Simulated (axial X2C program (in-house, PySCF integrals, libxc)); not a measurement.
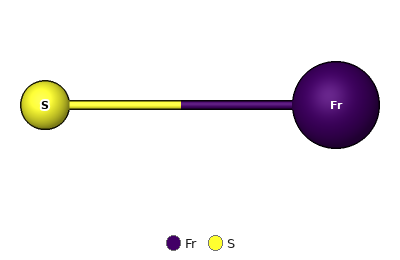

Fig. 1: The molecule at the reference distance of 3.803 Å.

## Relativistic diatomic calculation, with input and output: FrS⁺

- system: FrS⁺. The reference is closed-shell FrS⁺; the roots are vertical excitation energies. The distance is the PBE0 minimum at charge 1.
- method: EOM-EE-CCSD, two-component X2C with atomic mean-field Coulomb and Gaunt terms, Fr dyall-acv3z, S dyall-av3z (cores contracted) (axial X2C program (in-house, PySCF integrals, libxc))

Input:
```
{"zs": [87, 16], "q": 1, "bas": ["dyall-acv3z", "dyall-av3z"], "r0": 3.12, "eom": "ee", "thr": -2.0, "nmax": 88}
```

The line is the task of a batch: nuclear charges, charge, bases, a first guess of the distance and further settings. This report covers the levels named above. The log is that of the reference distance 3.803 Å.

Hardware: 1 thread of Arm Neoverse V2, 24 GiB of memory available, shared host.

The run was one of a batch that the task file lists, launched with:
```bash
python <driver script> task.json out
```

Output:
```
two-component X2C + atomic mean field  HF
basis functions 252  fitting functions 1284  grid points 5087
iter        total energy     max residual
   1     -24672.329645372     1.23e+00
   2     -24672.361168386     1.11e-02
   3     -24672.361450177     9.16e-03
   4     -24672.361466694     1.29e-03
   5     -24672.361469516     4.46e-04
   6     -24672.361469661     6.30e-05
   7     -24672.361469721     7.87e-05
   8     -24672.361469803     1.20e-04
   9     -24672.361469866     9.32e-05
  10     -24672.361469905     2.97e-05
  11     -24672.361469912     4.91e-06
  12     -24672.361469912     2.00e-06
converged
one-electron -33962.57476219  Coulomb 9578.87297337  exact exchange -457.31914350  xc functional 0.00000000  nuclear repulsion 193.69305222  atomic mean-field constant -25.03358981
correlated 14  virtual 314  natural virtual 88  E(MP2) -0.272477879  MP2 remainder -0.050193042
iter   CCSD correlation   residual
   1     -0.254178563   1.64e-01
   2     -0.269052674   1.08e-01
   3     -0.276342024   7.58e-02
   4     -0.279254730   3.97e-02
   5     -0.280099687   1.59e-02
   6     -0.280440564   7.59e-03
   7     -0.280524856   5.55e-03
   8     -0.280535759   4.52e-03
   9     -0.280557548   3.03e-03
  10     -0.280583462   1.72e-03
  11     -0.280602246   1.44e-03
  12     -0.280617493   1.34e-03
  13     -0.280638644   1.25e-03
  14     -0.280648737   9.81e-04
  15     -0.280645383   4.95e-04
  16     -0.280647923   2.10e-04
  17     -0.280650404   1.12e-04
  18     -0.280653020   7.11e-05
  19     -0.280655992   4.74e-05
  20     -0.280658008   2.85e-05
  21     -0.280658904   1.57e-05
  22     -0.280659012   8.33e-06
  23     -0.280658994   6.16e-06
(T) -0.012440530058152901  T1 0.0138  D1 0.0331  max T2 0.363
EOM-EE-CCSD roots
2*Omega      energy/Eh   energy/eV  one-particle weight
    0      -0.00408980     -0.1113      0.962
    0       0.01067262      0.2904      0.857
    0       0.08515456      2.3172      0.106
    0       0.14472214      3.9381      0.006
    0       0.28066394      7.6373      0.785
    2      -0.01137726     -0.3096      0.958
    2       0.01227208      0.3339      0.867
    2       0.08529502      2.3210      0.120
    2       0.28137182      7.6565      0.787
    4       0.01278605      0.3479      0.891
    4       0.07639723      2.0789      0.102
    4       0.28682857      7.8050      0.760
    6       0.34364815      9.3511      0.743
```

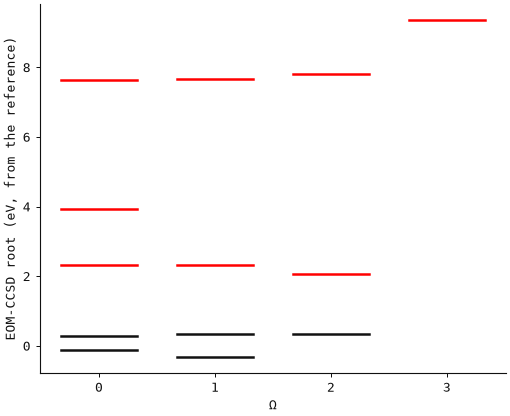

Fig. 2: EOM-CCSD roots by Ω at 3.80 Å; roots whose one-particle weight is under 0.8 have the second colour. The lowest has Ω = 1 and lies at −0.310 eV, with one-particle weight 0.96. 8 of the 13 roots are less well described at this level.

Summary:

- outcome: converged
- HF energy of the reference FrS⁺: −24672.36147 hartree
- MP2 energy of the reference FrS⁺: −24672.63395 hartree
- CCSD energy of the reference FrS⁺ (with the MP2 share of the virtual spinors left out of the coupled-cluster step): −24672.69232 hartree
- CCSD(T) energy of the reference FrS⁺: −24672.70476 hartree
- T1 diagnostic (spinor form; for a closed shell √2 times the usual value): 0.014
- wall time: 49 s
- peak memory: 0.91 GiB
